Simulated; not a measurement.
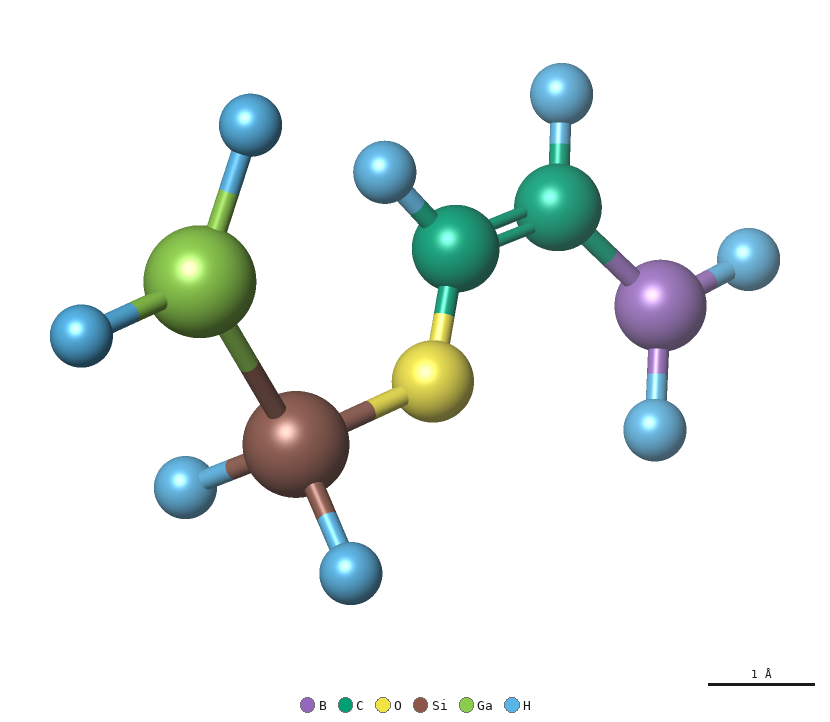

Ball-and-stick drawing of a structure. Multiple sticks mark multiple bonds (one Kekulé form).

Question: Give the formula.

Answer: C₂H₈BGaOSi, 14 atoms: 2 carbon, 8 hydrogen, 1 boron, 1 gallium, 1 oxygen and 1 silicon.

Question: Which point group does it belong to?

Answer: C1.

More results for the same structure follow; atom numbers are the same in all pictures, views and colours differ. The computed structure is the end point of a PBE0-D4/def2-TZVP optimisation.

**Electronic properties**

Level of theory: RKS CAM-B3LYP-D4/def2-TZVPP.

Question: What is the LUMO energy (Kohn–Sham orbital)?

Answer: −1.61 eV.

Question: Estimate the HOMO energy (Kohn–Sham orbital).

Answer: −8.54 eV.

Question: Estimate the dispersion correction.

Answer: −28.3 kJ/mol.

**Dipole moment**

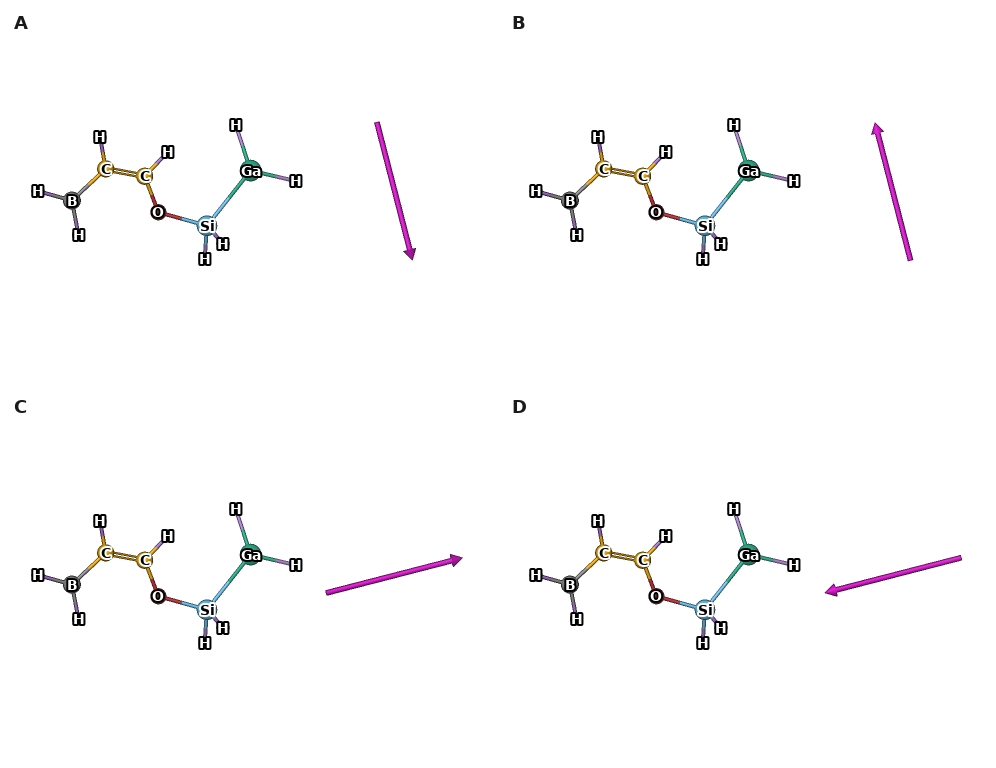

The same molecule four times, each with an arrow. Method: RKS PBE0-D4/def2-TZVP.

Question: Which arrow points along the dipole moment, from the negative to the positive end?

Answer: C. The dipole moment is 3.32 D.

**Vibrations**

Harmonic vibrations computed with RKS PBE0-D4/def2-TZVP at a stationary point of the same level.

Question: How many vibrational modes are there, and where do they lie?

Answer: 36 modes: 26, 56, 84, 113, 156, 265, 272, 310, 330, 350, 420, 548, 586, 736, 739, 787, 839, 847, 907, 933, 1005, 1016, 1034, 1159, 1241, 1324, 1461, 1642, 1958, 1967, 2191, 2229, 2578, 2655, 3087, 3172 cm⁻¹.

Wall-clock times with 14 atoms in the input: CAM-B3LYP-D4/def2-TZVPP single point, 3.7 s; PBE0-D4/def2-TZVP vibrational analysis, 2.1 min; PBE0-D4/def2-TZVP relaxation, 2.4 min. They ran on one NVIDIA H100 GPU, with 2 threads of AMD EPYC 7R13. Launch command: `dft run in.yaml --threads 2 --pin off --events-out ev --progress --plain --max-ram 22528MiB --backend cuda --devices 0, --max-vram 18GiB`. This isn't a like-for-like benchmark. The hosts and some GPUs were shared, and the program was a development build.
